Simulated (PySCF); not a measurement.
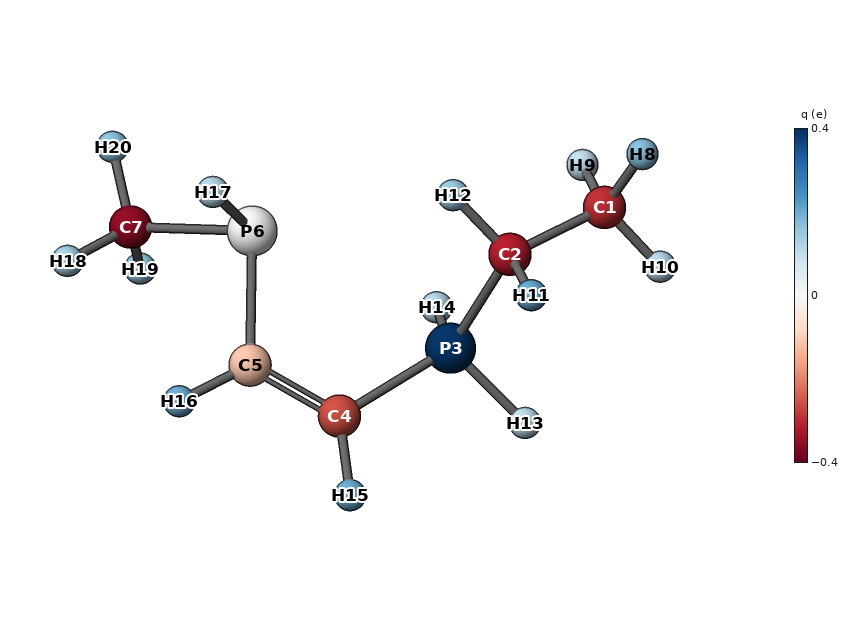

Atoms are coloured by their ESP-fitted charges. Charge +1, singlet. The geometry was computed by an optimisation with GFN2-xTB. No frequency run is at hand to confirm it as a minimum. Properties computed with PBE0/pcSseg-1, gas phase (PySCF 2.14.0).

Question: Which atom carries the highest charge (most positive or least negative)?

Answer: P3 (0.39 e).

Question: And the lowest?

Answer: C7 (−0.35 e).

List the ESP-fitted charges.

```
atom  value (e)
  C1      −0.29
  C2      −0.31
  P3       0.39
  C4      −0.25
  C5      −0.11
  P6       0.01
  C7      −0.35
  H8       0.17
  H9       0.10
 H10       0.12
 H11       0.20
 H12       0.15
 H13       0.11
 H14       0.12
 H15       0.20
 H16       0.19
 H17       0.12
 H18       0.13
 H19       0.16
 H20       0.16
```

The geometry is semi-empirical. Around P such bond lengths and angles can be off by a tenth of an ångström or more and by several degrees, and values that hang on the shape move with them.

Timing: the PBE0/pcSseg-1 NMR shielding run behind this (20 atoms in its input) took 35 s of wall time on one thread (processor not recorded).
